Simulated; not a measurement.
**Run report: Hg$_{2}$AsP$_{3}$, geometry relaxation (part 1 of 2)**

System: Hg$_{2}$AsP$_{3}$ (Immm, 6 atoms in the cell).
Method: DFT, r2SCAN+rVV10, plane waves, PAW, no spin polarisation.

The structure was built on a prototype by a generator; it need not be a known phase. The geometry comes from this level: PBEsol.

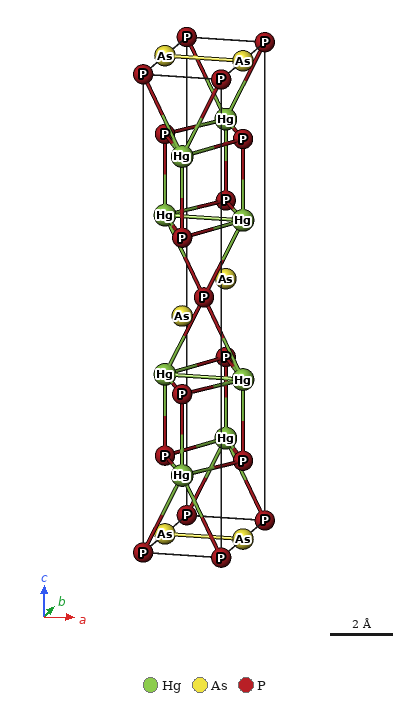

Figure 1. The starting structure (ball-and-stick view of the cell 2 times as large as that of the calculation, set on its symmetry axes, seen slightly off an axis).

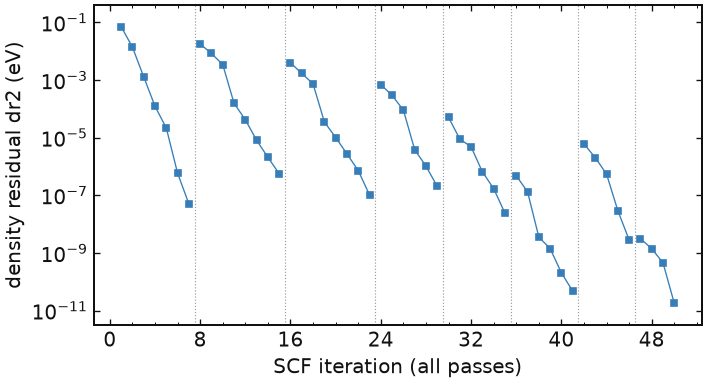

Figure 2. Convergence of the self-consistent field: density residual dr2 against the SCF iteration. The dotted lines part the SCF passes of the relaxation: geometry steps, rejected trials and re-solves on a re-selected basis. The 8 passes take 4 to 8 iterations each, 50 in all.

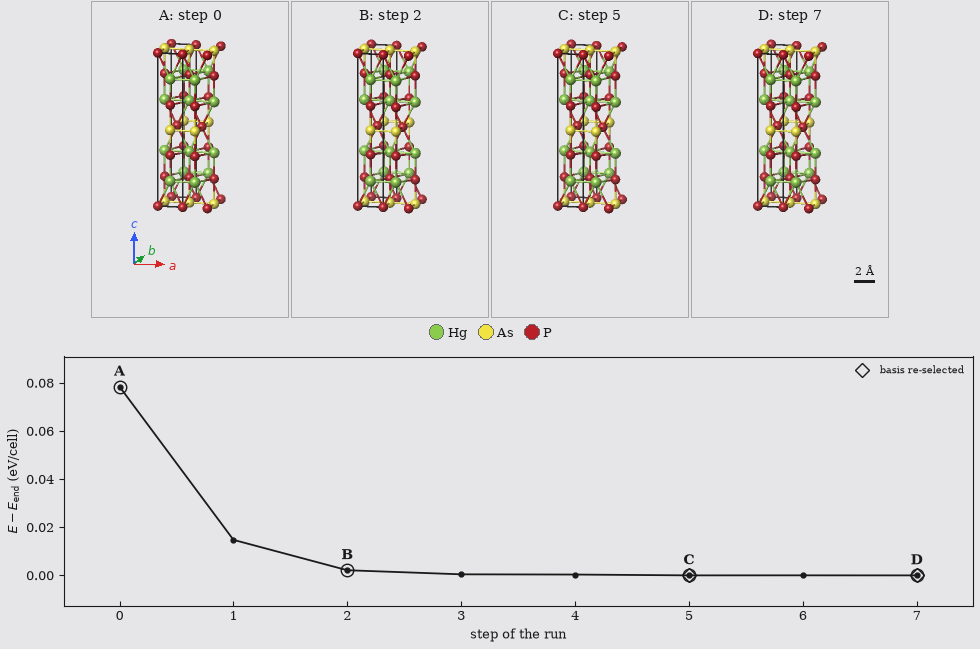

Figure 3. Frames of the relaxation (ball-and-stick view of the cell 2 times as large as that of the calculation, set on its symmetry axes, repeated 2 × 1 × 1, seen slightly off an axis) above the curves, on which the letters mark them (the first geometry is step 0 here and step 1 in the log).

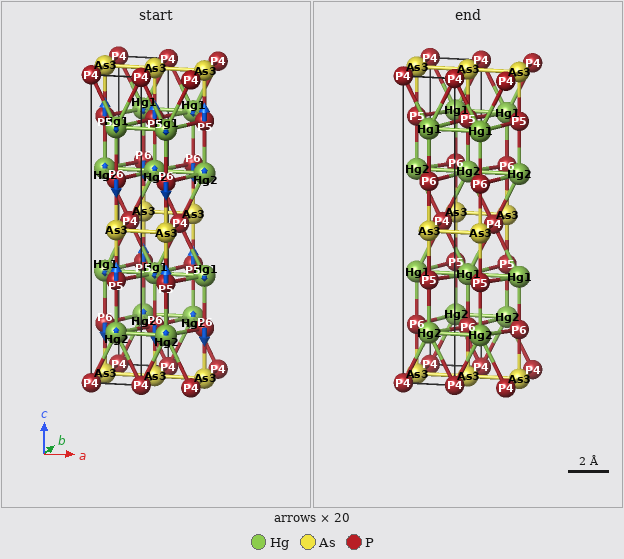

Figure 4. Before (left) and after (right) the relaxation, at one scale (ball-and-stick view of the cell 2 times as large as that of the calculation, set on its symmetry axes, repeated 2 × 1 × 1, seen slightly off an axis). The blue arrows give the displacements (without the part carried along by the change of the cell), magnified 20 times. The energy falls by 78.4 meV per cell of the calculation in 5 geometry steps. Largest force component: 0.36 eV/Å at the start, 0.00093 eV/Å at the end. The pressure goes from 1.27 to −0.03 GPa. The basis was re-selected once at an unchanged geometry, which shifts the energy a little without any move. The largest moves relative to the cell, 0.048 Å, are those of P5 and P6. Largest moves by element: P 0.048 Å, Hg 0.015 Å. As stays in place. Cell: a 2.640 → 2.719 Å (+3.0 %), b 5.301 → 5.209 Å (−1.7 %), c 16.051 → 15.991 Å (−0.4 %). Volume +0.8 %. Among the contacts that change: As3–As3 2.640 → 2.719 Å, Hg1–Hg1 2.640 → 2.719 Å, As3–P5 2.626 → 2.568 Å, As3–P4 2.650 → 2.604 Å. Among the angles that change: Hg1–P5–Hg1 178.2° → 175.7°, Hg1–P5–Hg1 127.0° → 124.7°, Hg1–P5–Hg1 52.9° → 55.1°. The space group stays Immm (No. 71). The energy change given includes the shifts at the re-selections in mid-walk, which come without any move. A last SCF at the same geometry on a re-selected plane-wave basis shifts the energy by next to nothing (0.0 meV per cell of the calculation). (Atoms are counted from 1 in the order of the input.)

The input that produced these results follows, with the program's output.

### The input
```yaml
crystal:
  lattice:
    - [-1.3200218024, 2.6504969946, 8.0255057399]
    - [1.3200218024, -2.6504969946, 8.0255057399]
    - [1.3200218024, 2.6504969946, -8.0255057399]
  atoms:
    - { symbol: Hg, position: [0.8335331705, 0.3335331705, 0.5] }
    - { symbol: Hg, position: [0.1664668295, 0.6664668295, 0.5] }
    - { symbol: As, position: [0.5, 0.0, 0.5] }
    - { symbol: P, position: [0.0, 0.0, 0.0] }
    - { symbol: P, position: [0.3363875687, 0.8363875687, 0.5] }
    - { symbol: P, position: [0.6636124313, 0.1636124313, 0.5] }
kpoints:
  mp_grid: { grid: [10, 10, 10] }
hamiltonian:
  xc: r2scan
  dispersion: rvv10
scf:
  occupations: { method: fermi_dirac, width: 0.03 }
relax:
  f_tol: 0.01
  cell: {}
  max_steps: 120
```

Launch command:
```bash
dft run input.yaml --threads 2 --pin off --max-ram 2211MiB --backend cpu --events-out ev --progress --plain --runs-dir out
```

### Log
```
basis.fft_grid_basis auto: the FFT boxes are laid along the combinations [[1, 0, 1], [0, 1, 1], [0, 0, 1]] of the cell's own vectors, 5.301, 2.640 and 8.554 Å long. The dense box has 45×24×72 points. Along the cell's own vectors, as sized, it would have 72×72×72, 4.80 times as many. Of the 8 symmetry operations that the crystal satisfies within crystal.symmetry.tolerance (time reversal apart; of a slab, those that keep its plane) the dense box along the cell's own vectors carries 8, and the one as laid loses 6 of those. basis.fft_grid_basis: typed keeps the cell's own vectors: state it where this run's energies or levels are differenced outside the engine with another run's, or held beside a run that keeps those vectors.
Engine: dft, x86_64-unknown-linux-gnu
Pseudopotentials: kind: paw
Pseudopotential: Hg, paw, valence charge 20, recommended cutoff 500 eV (meta_gga), Hg.paw
Pseudopotential: As, paw, valence charge 15, recommended cutoff 500 eV (meta_gga), As.paw
Pseudopotential: P, paw, valence charge 5, recommended cutoff 500 eV (meta_gga), P.paw
Functional definition: r2SCAN+rVV10
  parameter k0 = 0.174
  parameter k1 = 0.065
  parameter a1 = 4.9479
  exchange = r2scan_x(k0 = k0, k1 = k1, a1 = a1)
  correlation = r2scan_c + rvv10(11.95, 0.0093)
Crystal: 6 atoms, lattice volume = 112.316 Å³
Basis set: ecut = 500 eV, 2865 PW (Γ), FFT grids on a1+a3, a2+a3, a3, exchange–correlation on 180×96×288 points (64 copies of the dense FFT grid, shifted against one another)
Bands: 42, of which v1, the nominal top of the filled ones, is band 35 counted from 1 (34 counted from 0)
Symmetry: 8 space group operations
Space group: Immm (ITA 71), of the structure as read, at distance tolerance 4.8e-5 Å
k-points: 171 of 1000
Non-local potential: Hg, projectors of the file, l = 0: 3, l = 1: 2, l = 2: 2, l = 3: 1
Non-local potential: As, projectors of the file, l = 0: 2, l = 1: 2, l = 2: 3, l = 3: 1
Non-local potential: P, projectors of the file, l = 0: 2, l = 1: 2, l = 2: 2
PAW form: soft (Blöchl's): semilocal exchange-correlation on the pseudo side does not see the compensation charge
rVV10 density: all electrons in the spheres
PAW frozen core: Hg, regenerated for the run's functional (the file was generated under x = pbe(κ = 0.804, μ = 0.2195149727645171), c = pbe(β = 0.06672455060314922))
PAW frozen core: As, regenerated for the run's functional (the file was generated under x = pbe(κ = 0.804, μ = 0.2195149727645171), c = pbe(β = 0.06672455060314922))
PAW frozen core: P, regenerated for the run's functional (the file was generated under x = pbe(κ = 0.804, μ = 0.2195149727645171), c = pbe(β = 0.06672455060314922))
PAW one-centre angular grid: Hg, 590 points (default); XC on 160 Gauss nodes
PAW one-centre angular grid: As, 590 points (default); XC on 160 Gauss nodes
PAW one-centre angular grid: P, 302 points (default); XC on 160 Gauss nodes
Initial density: superposition of atomic densities (neutral atoms: chi_scale 0, normalization atom), corrected by the library's trained network
Initial wavefunctions: pseudopotential atomic-orbital guess
Functional: x = r2scan, c = r2scan + rvv10(b = 11.95, C = 0.0093); τ floored in thin density (d = 2e-4 eV/Å³)
SCF iter   1: F=—  HF=-34785.770607 eV  |F-HF|=—  |Δ(HF+E_count)|=         —  Δρ=7.46e-3  dr2=7.08e-2  dr2_τ=2.42e-2  ethr=1.77e-3  ⟨swp⟩=7.8  Hψ=29938  notcnv=0  defer=10
preconditioner: auto → Kerker (q_TF=auto, 2.522 Å⁻¹)  [metal: Δε(μ)=0.008 eV  Ē_g=9.850 eV  σ=0.030 eV  W_gap=0.07  n_scr=28 (ndim 8)  ℏωp=23.2 eV  f_vac=0.000  D(μ)=2.83/eV (n_scr^D=12)]
SCF iter   2: F=—  HF=-34785.803789 eV  |F-HF|=—  |Δ(HF+E_count)|=   3.32e-2  Δρ=3.81e-3  dr2=1.38e-2  dr2_τ=1.51e-3  ethr=1.01e-4  ⟨swp⟩=2.8  Hψ=13761  notcnv=0  defer=237
SCF iter   3: F=—  HF=-34785.803371 eV  |F-HF|=—  |Δ(HF+E_count)|=   4.17e-4  Δρ=1.28e-3  dr2=1.28e-3  dr2_τ=8.78e-5  ethr=1.98e-5  ⟨swp⟩=2.0  Hψ=10865  notcnv=0  defer=237
SCF iter   4: F=—  HF=-34785.803608 eV  |F-HF|=—  |Δ(HF+E_count)|=   2.37e-4  Δρ=3.37e-4  dr2=1.23e-4  dr2_τ=1.23e-5  ethr=1.83e-6  ⟨swp⟩=2.0  Hψ=11545  notcnv=0  defer=237
SCF iter   5: F=—  HF=-34785.803609 eV  |F-HF|=—  |Δ(HF+E_count)|=   7.68e-8  Δρ=1.26e-4  dr2=2.14e-5  dr2_τ=4.55e-7  ethr=1.75e-7  ⟨swp⟩=2.0  Hψ=11536  notcnv=0  defer=237
SCF iter   6: F=—  HF=-34785.803539 eV  |F-HF|=—  |Δ(HF+E_count)|=   6.98e-5  Δρ=2.39e-5  dr2=5.82e-7  dr2_τ=1.74e-7  ethr=3.06e-8  ⟨swp⟩=2.0  Hψ=10769  notcnv=0  defer=237
SCF iter   7: F=-34785.803539 eV  HF=-34785.803539 eV  |F-HF|=3.25e-9  |Δ(HF+E_count)|=   2.49e-8  Δρ=5.94e-6  dr2=4.99e-8  dr2_τ=4.34e-9  ethr=1.43e-10  ⟨swp⟩=5.1  Hψ=25013  notcnv=0
SCF 1 converged in 7 iterations: F = -34785.803539 eV  dr2 = 4.99e-8
  greatest PAW one-centre occupation: 1.001 electrons in one spin orbital (limit 2), on the Hg atom at site 1 (counted from 0), in its partial waves of l = 0
relax step   1: F+E_penalty+E_count = -34785.80353864 eV  Δ(F+E_penalty+E_count) = +0.000e0 eV  max|allowed force component| = 3.648e-1 eV/Å  Δτ_max = 0.0000 Å  P = +1.267 GPa  Ω = 112.316 Å³  (7 SCF iters, dr2 threshold 1.00e-7 eV, accepted)
Crystal: 6 atoms, lattice volume = 114.582 Å³
Basis set: ecut = 500 eV, 2893 PW (Γ), FFT grids on a1+a3, a2+a3, a3, exchange–correlation on 180×96×288 points (64 copies of the dense FFT grid, shifted against one another)
rVV10 density: all electrons in the spheres
Initial density: handed on by an earlier stage of this run
Initial wavefunctions: those handed on with the density
iter 1 solved again at ethr=2.41e-5 eV; its pass at ethr=3.10e-3 eV (dr2=1.69e-2 eV) is discarded
SCF iter   1: F=—  HF=-34785.482979 eV  |F-HF|=—  |Δ(HF+E_count)|=         —  Δρ=4.90e-3  dr2=1.78e-2  dr2_τ=8.54e-1  ethr=2.41e-5  ⟨swp⟩=2.6  Hψ=38587  notcnv=0
preconditioner: auto → Kerker (q_TF=auto, 2.513 Å⁻¹)  [metal: Δε(μ)=0.011 eV  Ē_g=9.619 eV  σ=0.030 eV  W_gap=0.09  n_scr=28 (ndim 8)  ℏωp=23.0 eV  f_vac=0.000  D(μ)=2.36/eV (n_scr^D=12)]
SCF iter   2: F=—  HF=-34785.867475 eV  |F-HF|=—  |Δ(HF+E_count)|=   3.84e-1  Δρ=2.60e-3  dr2=8.34e-3  dr2_τ=7.40e-4  ethr=2.41e-5  ⟨swp⟩=3.1  Hψ=15475  notcnv=0  defer=2
SCF iter   3: F=—  HF=-34785.867273 eV  |F-HF|=—  |Δ(HF+E_count)|=   2.02e-4  Δρ=1.61e-3  dr2=3.42e-3  dr2_τ=1.24e-4  ethr=1.19e-5  ⟨swp⟩=1.2  Hψ=7242  notcnv=0  defer=2
SCF iter   4: F=—  HF=-34785.867280 eV  |F-HF|=—  |Δ(HF+E_count)|=   7.07e-6  Δρ=3.05e-4  dr2=1.56e-4  dr2_τ=7.09e-6  ethr=4.88e-6  ⟨swp⟩=2.0  Hψ=10369  notcnv=0  defer=2
SCF iter   5: F=—  HF=-34785.867225 eV  |F-HF|=—  |Δ(HF+E_count)|=   5.49e-5  Δρ=1.34e-4  dr2=4.17e-5  dr2_τ=9.04e-7  ethr=2.23e-7  ⟨swp⟩=2.7  Hψ=11541  notcnv=0  defer=2
SCF iter   6: F=—  HF=-34785.867225 eV  |F-HF|=—  |Δ(HF+E_count)|=  5.24e-10  Δρ=5.99e-5  dr2=8.10e-6  dr2_τ=1.46e-7  ethr=5.96e-8  ⟨swp⟩=2.9  Hψ=11848  notcnv=0  defer=2
SCF iter   7: F=—  HF=-34785.867224 eV  |F-HF|=—  |Δ(HF+E_count)|=   6.80e-7  Δρ=3.25e-5  dr2=2.06e-6  dr2_τ=3.01e-8  ethr=1.16e-8  ⟨swp⟩=2.3  Hψ=11742  notcnv=0  defer=2
SCF iter   8: F=-34785.867223 eV  HF=-34785.867224 eV  |F-HF|=2.89e-7  |Δ(HF+E_count)|=   5.74e-7  Δρ=1.83e-5  dr2=5.60e-7  dr2_τ=9.62e-9  ethr=8.57e-10  ⟨swp⟩=4.8  Hψ=24618  notcnv=0
SCF 2 converged in 8 iterations: F = -34785.867223 eV  dr2 = 5.60e-7
relax step   2: F+E_penalty+E_count = -34785.86722328 eV  Δ(F+E_penalty+E_count) = -6.368e-2 eV  max|allowed force component| = 1.107e-1 eV/Å  Δτ_max = 0.0839 Å  P = -0.750 GPa  Ω = 114.582 Å³  energy of the carried Pulay correction = -6.410e-4 eV  (8 SCF iters, dr2 threshold 6.00e-7 eV, accepted)
Crystal: 6 atoms, lattice volume = 113.147 Å³
Basis set: ecut = 500 eV, 2853 PW (Γ), FFT grids on a1+a3, a2+a3, a3, exchange–correlation on 180×96×288 points (64 copies of the dense FFT grid, shifted against one another)
rVV10 density: all electrons in the spheres
iter 1 solved again at ethr=6.13e-6 eV; its pass at ethr=3.10e-3 eV (dr2=4.29e-3 eV) is discarded
SCF iter   1: F=—  HF=-34785.753121 eV  |F-HF|=—  |Δ(HF+E_count)|=         —  Δρ=2.19e-3  dr2=3.95e-3  dr2_τ=2.54e-1  ethr=6.13e-6  ⟨swp⟩=2.5  Hψ=40781  notcnv=0
preconditioner: auto → Kerker (q_TF=auto, 2.518 Å⁻¹)  [metal: Δε(μ)=0.007 eV  Ē_g=9.654 eV  σ=0.030 eV  W_gap=0.06  n_scr=24 (ndim 8)  ℏωp=23.2 eV  f_vac=0.000  D(μ)=2.14/eV (n_scr^D=12)]
SCF iter   2: F=—  HF=-34785.879817 eV  |F-HF|=—  |Δ(HF+E_count)|=   1.27e-1  Δρ=1.20e-3  dr2=1.70e-3  dr2_τ=1.53e-4  ethr=5.64e-6  ⟨swp⟩=2.5  Hψ=14569  notcnv=0
SCF iter   3: F=—  HF=-34785.879900 eV  |F-HF|=—  |Δ(HF+E_count)|=   8.31e-5  Δρ=7.37e-4  dr2=7.35e-4  dr2_τ=3.37e-5  ethr=2.43e-6  ⟨swp⟩=1.3  Hψ=7232  notcnv=0
SCF iter   4: F=—  HF=-34785.879924 eV  |F-HF|=—  |Δ(HF+E_count)|=   2.32e-5  Δρ=1.43e-4  dr2=3.53e-5  dr2_τ=1.17e-6  ethr=1.05e-6  ⟨swp⟩=2.0  Hψ=10387  notcnv=0
SCF iter   5: F=—  HF=-34785.879852 eV  |F-HF|=—  |Δ(HF+E_count)|=   7.17e-5  Δρ=6.57e-5  dr2=1.01e-5  dr2_τ=2.29e-7  ethr=5.05e-8  ⟨swp⟩=2.0  Hψ=11806  notcnv=0
SCF iter   6: F=—  HF=-34785.879851 eV  |F-HF|=—  |Δ(HF+E_count)|=   4.07e-7  Δρ=3.10e-5  dr2=2.74e-6  dr2_τ=4.57e-8  ethr=1.45e-8  ⟨swp⟩=2.0  Hψ=11665  notcnv=0
SCF iter   7: F=—  HF=-34785.879851 eV  |F-HF|=—  |Δ(HF+E_count)|=   2.32e-7  Δρ=1.70e-5  dr2=7.19e-7  dr2_τ=1.06e-8  ethr=3.91e-9  ⟨swp⟩=2.3  Hψ=11150  notcnv=0
SCF iter   8: F=-34785.879851 eV  HF=-34785.879851 eV  |F-HF|=5.62e-8  |Δ(HF+E_count)|=   7.54e-8  Δρ=7.00e-6  dr2=1.03e-7  dr2_τ=1.76e-9  ethr=8.57e-10  ⟨swp⟩=4.3  Hψ=21863  notcnv=0
SCF 3 converged in 8 iterations: F = -34785.879851 eV  dr2 = 1.03e-7
relax step   3: F+E_penalty+E_count = -34785.87985107 eV  Δ(F+E_penalty+E_count) = -1.263e-2 eV  max|allowed force component| = 8.124e-2 eV/Å  Δτ_max = 0.0264 Å  P = +0.143 GPa  Ω = 113.147 Å³  energy of the carried Pulay correction = -2.367e-4 eV  (8 SCF iters, dr2 threshold 6.00e-7 eV, accepted)
Crystal: 6 atoms, lattice volume = 113.196 Å³
Basis set: ecut = 500 eV, 2869 PW (Γ), FFT grids on a1+a3, a2+a3, a3, exchange–correlation on 180×96×288 points (64 copies of the dense FFT grid, shifted against one another)
rVV10 density: all electrons in the spheres
iter 1 solved again at ethr=1.03e-6 eV; its pass at ethr=3.10e-3 eV (dr2=7.24e-4 eV) is discarded
```

Run time: the r2SCAN+rVV10 relaxation behind this (6 atoms in its input) took 6.3 min of wall time on 2 threads of Intel Xeon Platinum 8259CL (Skylake/Cascade Lake), with a peak memory of 1.3 GiB. The host was shared with other jobs. The program was a development build.
